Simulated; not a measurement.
**Geometry relaxation, with input and output: Li$_{2}$Cu**

Li$_{2}$Cu (3 atoms in the cell), computed with DFT PBE, scalar-relativistic, plane waves, PAW, no spin polarisation.

The structure was made by a generator, so it may or may not be a known phase. Figures and captions count atoms from 1; the log counts them from 0 in places.

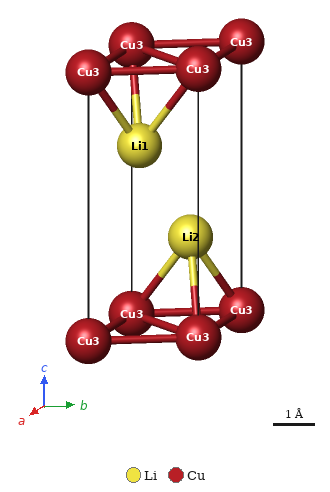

Fig. 1: The input geometry (ball-and-stick view of the cell of the calculation, seen slightly off an axis; atoms are numbered from 1 in the order of the input). An atom can appear more than once, as a periodic image.

## Input file
```yaml
crystal:
  lattice:
    - [2.7044349721, 0.0, 0.0]
    - [-1.352217486, 2.3421093887, 0.0]
    - [0.0, 0.0, 6.810717547]
  atoms:
    - { symbol: Li, position: [0.6666666667, 0.3333333333, 0.6895151426] }
    - { symbol: Li, position: [0.3333333333, 0.6666666667, 0.3104848574] }
    - { symbol: Cu, position: [0.0, 0.0, 0.0] }
basis:
  ecutwfc: 420
kpoints:
  mp_grid: { grid: [18, 18, 8] }
hamiltonian:
  xc: pbe
scf:
  occupations: { method: fermi_dirac, width: 0.15 }
output:
  forces: true
  stress: true
  eigenvalues: true
  write_density: true
  write_potential: true
  elf: true
  volumetric_format: npy
relax:
  adjacent_minimum: "off"
  f_tol: 0.001
  max_steps: 60
  cell: { stress_tol: 0.01 }
```

Hardware: 1 thread of Intel Xeon @ 2.50GHz (Skylake/Cascade Lake), 189 GiB of memory available, shared host.

Command:
```bash
dft run input.yaml --threads 1 --pin off --max-ram 2560MiB --backend cpu --events-out ev --progress --plain --runs-dir out
```

## Log
```
Engine: dft, x86_64-unknown-linux-gnu
Pseudopotentials: kind: paw
Pseudopotential: Li, paw, valence charge 3, recommended cutoff 420 eV (normal), Li.paw
Pseudopotential: Cu, paw, valence charge 19, recommended cutoff 420 eV (normal), Cu.paw
Functional definition: PBE
  parameter kappa = 0.804
  parameter beta = 0.06672455060314922
  exchange = pbe_x(kappa = kappa, mu = beta*pi^2/3)
  correlation = pbe_c(beta = beta)
Crystal: 3 atoms, lattice volume = 43.140 Å³
Basis set: ecut = 420 eV, 869 PW (Γ), exchange–correlation on 40×40×96 points (8 copies of the dense FFT grid, shifted against one another)
Bands: 17, of which v1, the nominal top of the filled ones, is band 13 counted from 1 (12 counted from 0)
Symmetry: 12 space group operations
Space group: P-3m1 (ITA 164), of the structure as read, at distance tolerance 3.5e-5 Å
k-points: 266 of 2592
Non-local potential: Li, projectors of the file, l = 0: 3, l = 1: 2, l = 2: 1
Non-local potential: Cu, projectors of the file, l = 0: 3, l = 1: 2, l = 2: 3, l = 3: 1
PAW form: soft (Blöchl's): semilocal exchange-correlation on the pseudo side does not see the compensation charge
PAW one-centre angular grid: Li, 110 points (default); XC on 64 Gauss nodes
PAW one-centre angular grid: Cu, 590 points (default); XC on 64 Gauss nodes
Initial density: superposition of atomic densities (neutral atoms: chi_scale 0, normalization atom), corrected by the library's trained network
Initial wavefunctions: pseudopotential atomic-orbital guess
Functional: x = pbe(κ = 0.804, μ = 0.2195149727645171), c = pbe(β = 0.06672455060314922)
SCF iter   1: F=—  HF=-7034.530307 eV  |F-HF|=—  |Δ(HF+E_count)|=         —  Δρ=1.54e-3  dr2=8.69e-4  ethr=1.77e-3  ⟨swp⟩=3.5  Hψ=18507  notcnv=0
preconditioner: auto → none  [metal: Δε(μ)=0.033 eV  Ē_g=7.753 eV  σ=0.150 eV  W_gap=0.05  n_scr=4 (ndim 8)  ℏωp=20.4 eV  f_vac=0.000  D(μ)=0.97/eV (n_scr^D=4)  sad-step TF]
SCF iter   2: F=—  HF=-7034.530202 eV  |F-HF|=—  |Δ(HF+E_count)|=   1.05e-4  Δρ=7.49e-4  dr2=3.23e-4  ethr=3.48e-6  ⟨swp⟩=2.0  Hψ=8628  notcnv=0
SCF iter   3: F=—  HF=-7034.530240 eV  |F-HF|=—  |Δ(HF+E_count)|=   3.84e-5  Δρ=5.21e-4  dr2=1.85e-4  ethr=1.29e-6  ⟨swp⟩=2.3  Hψ=6464  notcnv=0
SCF iter   4: F=—  HF=-7034.530193 eV  |F-HF|=—  |Δ(HF+E_count)|=   4.69e-5  Δρ=5.82e-5  dr2=1.19e-6  ethr=7.39e-7  ⟨swp⟩=2.0  Hψ=5804  notcnv=0
SCF iter   5: F=—  HF=-7034.530203 eV  |F-HF|=—  |Δ(HF+E_count)|=   1.01e-5  Δρ=1.27e-5  dr2=6.74e-8  ethr=4.77e-9  ⟨swp⟩=2.0  Hψ=7530  notcnv=0
SCF iter   6: F=-7034.530203 eV  HF=-7034.530203 eV  |F-HF|=6.74e-9  |Δ(HF+E_count)|=   4.72e-8  Δρ=7.19e-6  dr2=1.07e-8  ethr=2.69e-10  ⟨swp⟩=5.7  Hψ=25978  notcnv=0
SCF 1 converged in 6 iterations: F = -7034.530203 eV  dr2 = 1.07e-8
  greatest PAW one-centre occupation: 1.000 electrons in one spin orbital (limit 2), on the Cu atom at site 2 (counted from 0), in its partial waves of l = 0
relax step   1: F+E_penalty+E_count = -7034.53020346 eV  Δ(F+E_penalty+E_count) = +0.000e0 eV  max|allowed force component| = 1.781e-2 eV/Å  Δτ_max = 0.0000 Å  P = +0.092 GPa  Ω = 43.140 Å³  (6 SCF iters, dr2 threshold 1.00e-7 eV, accepted)
Crystal: 3 atoms, lattice volume = 43.119 Å³
Initial density: handed on by an earlier stage of this run
Initial wavefunctions: those handed on with the density
iter 1 solved again at ethr=6.98e-6 eV; its pass at ethr=3.10e-3 eV (dr2=1.75e-3 eV) is discarded
SCF iter   1: F=—  HF=-7034.530562 eV  |F-HF|=—  |Δ(HF+E_count)|=         —  Δρ=7.68e-4  dr2=1.76e-3  ethr=6.98e-6  ⟨swp⟩=1.0  Hψ=21033  notcnv=0
preconditioner: auto → none  [metal: Δε(μ)=0.023 eV  Ē_g=7.720 eV  σ=0.150 eV  W_gap=0.04  n_scr=4 (ndim 8)  ℏωp=20.4 eV  f_vac=0.000  D(μ)=0.99/eV (n_scr^D=4)]
SCF iter   2: F=—  HF=-7034.530393 eV  |F-HF|=—  |Δ(HF+E_count)|=   1.69e-4  Δρ=9.28e-4  dr2=4.74e-4  ethr=6.98e-6  ⟨swp⟩=1.5  Hψ=5220  notcnv=0
SCF iter   3: F=—  HF=-7034.530278 eV  |F-HF|=—  |Δ(HF+E_count)|=   1.15e-4  Δρ=1.12e-4  dr2=1.70e-5  ethr=1.89e-6  ⟨swp⟩=2.1  Hψ=5920  notcnv=0
SCF iter   4: F=—  HF=-7034.530288 eV  |F-HF|=—  |Δ(HF+E_count)|=   1.01e-5  Δρ=5.58e-5  dr2=8.41e-7  ethr=6.81e-8  ⟨swp⟩=1.0  Hψ=4533  notcnv=0
iter 5 did not close the SCF: its close was put off for the readings that it lacked (scf_convergence_deferred on its scf_iter line)
SCF iter   5: F=-7034.530288 eV  HF=-7034.530288 eV  |F-HF|=2.41e-9  |Δ(HF+E_count)|=   3.99e-7  Δρ=3.53e-6  dr2=2.22e-9  ethr=3.37e-9  ⟨swp⟩=1.2  Hψ=4769  notcnv=0
SCF iter   6: F=-7034.530288 eV  HF=-7034.530288 eV  |F-HF|=3.37e-11  |Δ(HF+E_count)|=   2.88e-9  Δρ=7.79e-7  dr2=2.11e-10  ethr=8.86e-12  ⟨swp⟩=4.6  Hψ=23247  notcnv=0
SCF 2 converged in 6 iterations: F = -7034.530288 eV  dr2 = 2.11e-10
relax step   2: F+E_penalty+E_count = -7034.53028809 eV  Δ(F+E_penalty+E_count) = -8.463e-5 eV  max|allowed force component| = 6.233e-3 eV/Å  Δτ_max = 0.0073 Å  P = +0.044 GPa  Ω = 43.119 Å³  energy of the carried Pulay correction = +3.179e-6 eV  (6 SCF iters, dr2 threshold 1.34e-7 eV, accepted)
Crystal: 3 atoms, lattice volume = 43.178 Å³
iter 1 solved again at ethr=2.08e-6 eV; its pass at ethr=3.10e-3 eV (dr2=5.21e-4 eV) is discarded
SCF iter   1: F=—  HF=-7034.530394 eV  |F-HF|=—  |Δ(HF+E_count)|=         —  Δρ=6.03e-4  dr2=5.30e-4  ethr=2.08e-6  ⟨swp⟩=1.0  Hψ=20548  notcnv=0
preconditioner: auto → none  [metal: Δε(μ)=0.031 eV  Ē_g=7.739 eV  σ=0.150 eV  W_gap=0.05  n_scr=4 (ndim 8)  ℏωp=20.4 eV  f_vac=0.000  D(μ)=0.98/eV (n_scr^D=4)]
SCF iter   2: F=—  HF=-7034.530342 eV  |F-HF|=—  |Δ(HF+E_count)|=   5.17e-5  Δρ=3.91e-4  dr2=7.44e-5  ethr=2.08e-6  ⟨swp⟩=1.0  Hψ=4530  notcnv=0
SCF iter   3: F=—  HF=-7034.530337 eV  |F-HF|=—  |Δ(HF+E_count)|=   5.28e-6  Δρ=5.81e-5  dr2=7.58e-6  ethr=2.98e-7  ⟨swp⟩=2.0  Hψ=5894  notcnv=0
SCF iter   4: F=—  HF=-7034.530335 eV  |F-HF|=—  |Δ(HF+E_count)|=   1.97e-6  Δρ=2.90e-5  dr2=5.35e-7  ethr=3.03e-8  ⟨swp⟩=1.0  Hψ=4522  notcnv=0
iter 5 did not close the SCF: its close was put off for the readings that it lacked (scf_convergence_deferred on its scf_iter line)
SCF iter   5: F=-7034.530335 eV  HF=-7034.530335 eV  |F-HF|=2.04e-9  |Δ(HF+E_count)|=   1.26e-8  Δρ=5.49e-6  dr2=1.14e-8  ethr=2.14e-9  ⟨swp⟩=1.5  Hψ=5267  notcnv=0
SCF iter   6: F=-7034.530335 eV  HF=-7034.530335 eV  |F-HF|=4.27e-11  |Δ(HF+E_count)|=   3.60e-9  Δρ=7.46e-7  dr2=7.10e-11  ethr=4.54e-11  ⟨swp⟩=4.9  Hψ=23044  notcnv=0
SCF 3 converged in 6 iterations: F = -7034.530335 eV  dr2 = 7.10e-11
relax step   3: F+E_penalty+E_count = -7034.53033487 eV  Δ(F+E_penalty+E_count) = -4.678e-5 eV  max|allowed force component| = 8.511e-5 eV/Å  Δτ_max = 0.0026 Å  P = +0.016 GPa  Ω = 43.178 Å³  energy of the carried Pulay correction = -5.931e-6 eV  (6 SCF iters, dr2 threshold 5.46e-8 eV, accepted)
Crystal: 3 atoms, lattice volume = 43.202 Å³
iter 1 solved again at ethr=1.38e-7 eV; its pass at ethr=3.10e-3 eV (dr2=3.46e-5 eV) is discarded
SCF iter   1: F=—  HF=-7034.530332 eV  |F-HF|=—  |Δ(HF+E_count)|=         —  Δρ=1.99e-4  dr2=3.59e-5  ethr=1.38e-7  ⟨swp⟩=2.1  Hψ=23272  notcnv=0
preconditioner: auto → none  [metal: Δε(μ)=0.013 eV  Ē_g=7.730 eV  σ=0.150 eV  W_gap=0.02  n_scr=4 (ndim 8)  ℏωp=20.4 eV  f_vac=0.000  D(μ)=0.98/eV (n_scr^D=4)]
SCF iter   2: F=—  HF=-7034.530342 eV  |F-HF|=—  |Δ(HF+E_count)|=   9.95e-6  Δρ=7.57e-5  dr2=2.52e-6  ethr=1.38e-7  ⟨swp⟩=1.0  Hψ=4526  notcnv=0
SCF iter   3: F=—  HF=-7034.530337 eV  |F-HF|=—  |Δ(HF+E_count)|=   4.72e-6  Δρ=2.61e-5  dr2=7.44e-7  ethr=1.01e-8  ⟨swp⟩=2.0  Hψ=6228  notcnv=0
SCF iter   4: F=—  HF=-7034.530337 eV  |F-HF|=—  |Δ(HF+E_count)|=   1.98e-7  Δρ=7.62e-6  dr2=3.92e-8  ethr=2.97e-9  ⟨swp⟩=2.6  Hψ=7316  notcnv=0
iter 5 did not close the SCF: its close was put off for the readings that it lacked (scf_convergence_deferred on its scf_iter line)
SCF iter   5: F=-7034.530337 eV  HF=-7034.530337 eV  |F-HF|=6.28e-11  |Δ(HF+E_count)|=   5.47e-9  Δρ=1.83e-6  dr2=8.03e-10  ethr=1.57e-10  ⟨swp⟩=2.0  Hψ=5946  notcnv=0
SCF iter   6: F=-7034.530337 eV  HF=-7034.530337 eV  |F-HF|=3.09e-11  |Δ(HF+E_count)|=  3.65e-10  Δρ=2.98e-7  dr2=3.54e-11  ethr=3.21e-12  ⟨swp⟩=4.3  Hψ=22620  notcnv=0
SCF 4 converged in 6 iterations: F = -7034.530337 eV  dr2 = 3.54e-11
relax step   4: F+E_penalty+E_count = -7034.53033685 eV  Δ(F+E_penalty+E_count) = -1.972e-6 eV  max|allowed force component| = 2.276e-4 eV/Å  Δτ_max = 0.0004 Å  P = -0.002 GPa  Ω = 43.202 Å³  energy of the carried Pulay correction = -9.659e-6 eV  (6 SCF iters, dr2 threshold 8.02e-9 eV, accepted)
Initial wavefunctions: pseudopotential atomic-orbital guess (no wavefunctions were taken with the density)
iter 1 solved again at ethr=3.45e-9 eV; its pass at ethr=3.10e-3 eV (dr2=8.63e-7 eV) is discarded
SCF iter   1: F=—  HF=-7034.530306 eV  |F-HF|=—  |Δ(HF+E_count)|=         —  Δρ=1.12e-4  dr2=1.15e-7  ethr=3.45e-9  ⟨swp⟩=3.5  Hψ=32579  notcnv=0
preconditioner: auto → none  [metal: Δε(μ)=0.013 eV  Ē_g=7.727 eV  σ=0.150 eV  W_gap=0.02  n_scr=4 (ndim 8)  ℏωp=20.4 eV  f_vac=0.000  D(μ)=0.98/eV (n_scr^D=4)]
SCF iter   2: F=—  HF=-7034.530338 eV  |F-HF|=—  |Δ(HF+E_count)|=   3.25e-5  Δρ=5.59e-5  dr2=2.88e-8  ethr=4.60e-10  ⟨swp⟩=2.0  Hψ=6903  notcnv=0
SCF iter   3: F=—  HF=-7034.530345 eV  |F-HF|=—  |Δ(HF+E_count)|=   7.17e-6  Δρ=2.89e-6  dr2=6.65e-9  ethr=1.15e-10  ⟨swp⟩=2.1  Hψ=6088  notcnv=0
SCF iter   4: F=—  HF=-7034.530346 eV  |F-HF|=—  |Δ(HF+E_count)|=   1.37e-8  Δρ=1.41e-6  dr2=5.78e-10  ethr=2.66e-11  ⟨swp⟩=2.1  Hψ=6195  notcnv=0
SCF iter   5: F=—  HF=-7034.530346 eV  |F-HF|=—  |Δ(HF+E_count)|=  5.31e-10  Δρ=2.24e-7  dr2=1.48e-11  ethr=2.31e-12  ⟨swp⟩=2.0  Hψ=5902  notcnv=0
SCF iter   6: F=-7034.530346 eV  HF=-7034.530346 eV  |F-HF|=3.64e-12  |Δ(HF+E_count)|=  4.27e-11  Δρ=6.18e-8  dr2=9.95e-13  ethr=1.00e-12  ⟨swp⟩=4.1  Hψ=18319  notcnv=0
SCF 5 converged in 6 iterations: F = -7034.530346 eV  dr2 = 9.95e-13
relax step   5: F+E_penalty+E_count = -7034.53034550 eV  Δ(F+E_penalty+E_count) = -8.654e-6 eV  max|allowed force component| = 2.314e-4 eV/Å  Δτ_max = 0.0000 Å  P = -0.002 GPa  Ω = 43.202 Å³  stress off target by 3.97e-3 GPa  SCF on the basis re-selected at this cell (its energy is not comparable with the rows above)  (6 SCF iters)
```

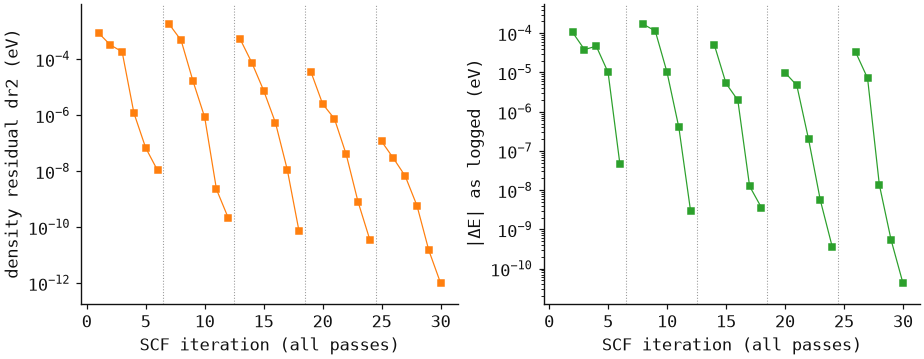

Fig. 2: Convergence of the self-consistent field: density residual dr2 and size of the energy change against the SCF iteration. The dotted lines part the SCF passes of the relaxation: geometry steps, rejected trials and re-solves on a re-selected basis. The 5 passes take 6 iterations each, 30 in all.

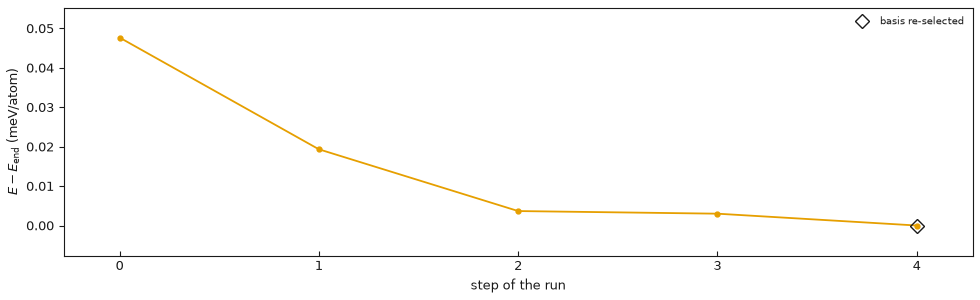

Fig. 3: Progress of the relaxation, step by step (the first geometry is step 0 here and step 1 in the log). The largest moves relative to the cell, 0.004 Å, are those of Li1 and Li2. Cu stays in place. The volume changes by +0.1 %, with a = b stay at 2.704 Å, c 6.811 → 6.825 Å (+0.2 %). Among the contacts that change: Li1–Cu3 2.629 → 2.635 Å. The space group stays P-3m1 (No. 164). The energy falls by next to nothing (0.0 meV per atom) in 3 geometry steps. Largest force component: 0.018 eV/Å at the start, 0.00023 eV/Å at the end. Pressure: 0.09 GPa at the start and 0.00 GPa at the end. A last SCF at the same geometry on a re-selected plane-wave basis shifts the energy by next to nothing (0.0 meV per atom). (Atoms are counted from 1 in the order of the input.)

```
basis re-selected at this cell: Δ(F+E_penalty+E_count) = -8.654e-6 eV, ΔP = -0.000 GPa vs the last step (what re-selecting the basis moved, of the pressure what is left beyond the Pulay correction that the steps carried, after the strain that the cell walked since its last selection, with what the two solves' SCF thresholds leave and, on support functions, any second-order correction that the steps lacked; it is no measure of the basis error at this ecutwfc). This SCF's stress stands 3.97e-3 GPa from its target on what of the cell is left free (relax.cell.stress_tol is 1.00e-2 GPa) and its largest allowed force component is 2.31e-4 eV/Å (relax.f_tol is 1.00e-3 eV/Å): within both
SCF converged after 6 iterations
Free energy (F): -7034.530346 eV
Harris-Foulkes:  -7034.530346 eV  (|F-HF|=3.64e-12)
Internal energy: -7034.454903 eV  (E = F + TS)
E sigma→0 (E₀):  -7034.492624 eV
Entropy (-TS):   -0.075443 eV (-25.148 meV/atom)
Fermi energy:    5.895967 eV
--- Per-component energies (eV) ---
  E_band       = -714.311660
  E_kinetic    = 343.544426
  E_local      = -7475.613960  (includes V_loc(G=0)·N_el)
  E_nonlocal   = 324.071036
  E_hartree    = 3357.155311
  E_xc         = -109.798558
  E_vxc        = -141.561083  (∫ρ·V_xc dr)
  E_paw        = -1705.956605  (= ΣΔE_a)
  E_vpaw       = -479.063105  (= ΣTr[D̂ρ^β])
  E_aug_tail   = 0.000323  (compensation charges beyond the density's cutoff)
  E_ewald      = -1767.856874
  E_smearing   = -0.075443  (= −TS)
  E_closure    = 0.000000  (closes the sum)
  Σ components = -7034.530346   (vs F -7034.530346, Δ=0.00e0)
--- Forces (eV/Å), atoms counted from 1 ---
  atom   1  Li     0.00000000     0.00000000    -0.00023144
  atom   2  Li    -0.00000000    -0.00000000     0.00023144
  atom   3  Cu     0.00000000    -0.00000000     0.00000000
  max |Σ_I F_I| component: 8.67e-19 eV/Å
--- Stress (GPa, compression-positive) ---
       -0.003969      -0.000000      -0.000000
       -0.000000      -0.003969      -0.000000
       -0.000000      -0.000000       0.001196
  P = ⅓ Tr σ = -0.0022 GPa (-0.022 kbar)
--- Band table (eV; the first three rows and the last of 266) ---
  k-point 0: bands = ["-106.5462", "-63.9817", "-63.8612", "-63.8612", "-40.1601", "-40.1485", "-0.6603", "2.4298", "3.3063", "3.3063", "3.6814", "3.8075", "3.8075", "3.8740", "12.1389", "13.4112", "22.8237"]
  k-point 1: bands = ["-106.5462", "-63.9817", "-63.8612", "-63.8612", "-40.1601", "-40.1485", "-0.6554", "2.4319", "3.3063", "3.3063", "3.3364", "3.8075", "3.8075", "4.2864", "11.4267", "14.2574", "22.8014"]
  k-point 2: bands = ["-106.5462", "-63.9817", "-63.8612", "-63.8612", "-40.1600", "-40.1486", "-0.6435", "2.4388", "3.0056", "3.3063", "3.3063", "3.8075", "3.8075", "4.7978", "10.4831", "15.6203", "22.3757"]
  k-point 265: bands = ["-106.5418", "-63.9765", "-63.8902", "-63.8902", "-40.1008", "-40.1008", "3.0275", "3.0275", "3.0686", "3.0686", "3.3582", "8.1340", "8.5136", "8.5136", "8.7049", "11.0044", "11.0044"]
--- Relaxed structure (4 steps of the walk, 4 accepted, 1 SCFs on fresh bases) ---
  F+E_penalty+E_count = -7034.53034550 eV   max|allowed force component| = 2.314e-4 eV/Å   (the final SCF, on the basis selected at the relaxed cell)
  cell:  # Å, volume = 43.2017 Å³
    - [2.703540701206594, -2.885803338803869e-11, 1.5345058543723482e-19]
    - [-1.3517703505783052, 2.341334927424534, -1.5345058543911717e-19]
    - [3.864424937611518e-19, -2.2311267781026883e-19, 6.8250273573793105]
  atoms:
    - { symbol: Li, position: [0.6666666666666667, 0.3333333333333334, 0.6888768067788373] }
    - { symbol: Li, position: [0.3333333333333334, 0.6666666666666669, 0.3111231932211628] }
    - { symbol: Cu, position: [-2.461489878808589e-34, 2.168724262228697e-34, -2.122541254532133e-20] }
```

## Trajectory as extended XYZ (Å, eV, eV/Å), 5 frames, from step=1 to step=5
```
3
Lattice="2.7044 0.0000 0.0000 -1.3522 2.3421 0.0000 0.0000 0.0000 6.8107" Properties=species:S:1:pos:R:3:forces:R:3 step=1 energy=-7034.53020 pressure_GPa=0.09
Li    1.3522    0.7807    4.6961    0.0000   0.0000  -0.0178
Li    0.0000    1.5614    2.1146    0.0000   0.0000   0.0178
Cu    0.0000    0.0000    0.0000    0.0000   0.0000   0.0000
3
Lattice="2.7039 0.0000 0.0000 -1.3519 2.3416 0.0000 0.0000 0.0000 6.8104" Properties=species:S:1:pos:R:3:forces:R:3 step=2 energy=-7034.53029 pressure_GPa=0.04
Li    1.3519    0.7805    4.6886    0.0000   0.0000   0.0062
Li    0.0000    1.5611    2.1218    0.0000   0.0000  -0.0062
Cu    0.0000    0.0000    0.0000    0.0000   0.0000   0.0000
3
Lattice="2.7037 0.0000 0.0000 -1.3519 2.3415 0.0000 0.0000 0.0000 6.8203" Properties=species:S:1:pos:R:3:forces:R:3 step=3 energy=-7034.53034 pressure_GPa=0.02
Li    1.3519    0.7805    4.6980    0.0000   0.0000  -0.0001
Li    0.0000    1.5610    2.1223    0.0000   0.0000   0.0001
Cu    0.0000    0.0000    0.0000    0.0000   0.0000   0.0000
3
Lattice="2.7035 0.0000 0.0000 -1.3518 2.3413 0.0000 0.0000 0.0000 6.8250" Properties=species:S:1:pos:R:3:forces:R:3 step=4 energy=-7034.53034 pressure_GPa=-0.00
Li    1.3518    0.7804    4.7016    0.0000   0.0000  -0.0002
Li    0.0000    1.5609    2.1234    0.0000   0.0000   0.0002
Cu    0.0000    0.0000    0.0000    0.0000   0.0000   0.0000
3
Lattice="2.7035 0.0000 0.0000 -1.3518 2.3413 0.0000 0.0000 0.0000 6.8250" Properties=species:S:1:pos:R:3:forces:R:3 step=5 energy=-7034.53035 pressure_GPa=-0.00
Li    1.3518    0.7804    4.7016    0.0000   0.0000  -0.0002
Li    0.0000    1.5609    2.1234    0.0000   0.0000   0.0002
Cu    0.0000    0.0000    0.0000    0.0000   0.0000   0.0000
```

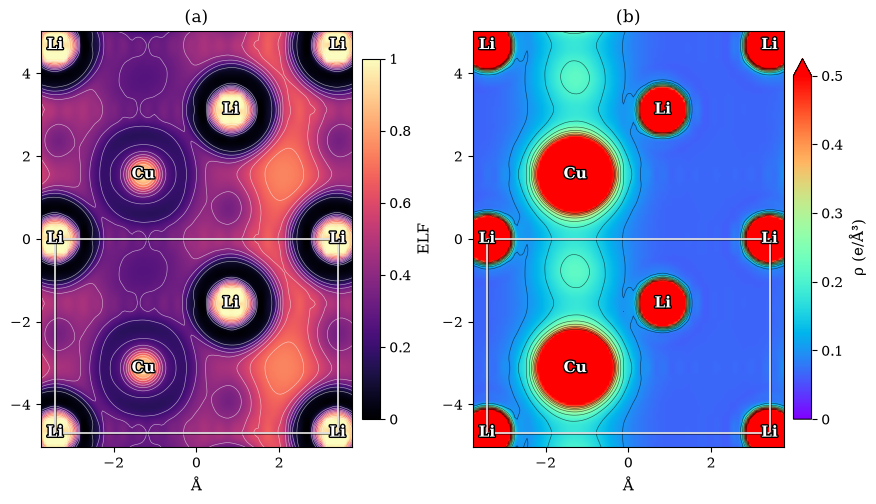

Fig. 4: (a) electron localisation function; (b) valence charge density (pseudo) on the (110) plane of the conventional cell. Atoms in the plane: Li and Cu. Li–Cu (2.64 Å): ρ is about 0.16 e/Å³ halfway; the ELF is about 0.30 at the midpoint (no shared electron pair). Li–Li (3.01 Å): the density is about 0.07 e/Å³ at the midpoint; the ELF peaks at about 0.60 between the atoms. Away from the nuclei the density in this plane falls to 0.06 e/Å³ at its lowest.  The strong features right at Li and Cu lie inside the PAW spheres (semicore, d or f shells) and say nothing about bonding. Core electrons are frozen (PAW), so the fields are smoothed inside the atomic spheres.

## Results in brief

```tsv
quantity	value
outcome	converged
space group (tolerance 0.01 Å)	P-3m1 (164)
electrons treated	25
free energy	−7034.5303 eV
Fermi energy	5.896 eV
gap on the k-point mesh	none (metallic)
pressure	0.00 GPa
final volume	43.20 Å³
largest force (length of the vector) at the end	under 0.001 eV/Å
final cell	a = 2.704 Å, b = 2.704 Å, c = 6.825 Å, α = 90.00°, β = 90.00°, γ = 120.00°
wall time	1.8 min
peak memory	0.51 GiB
```
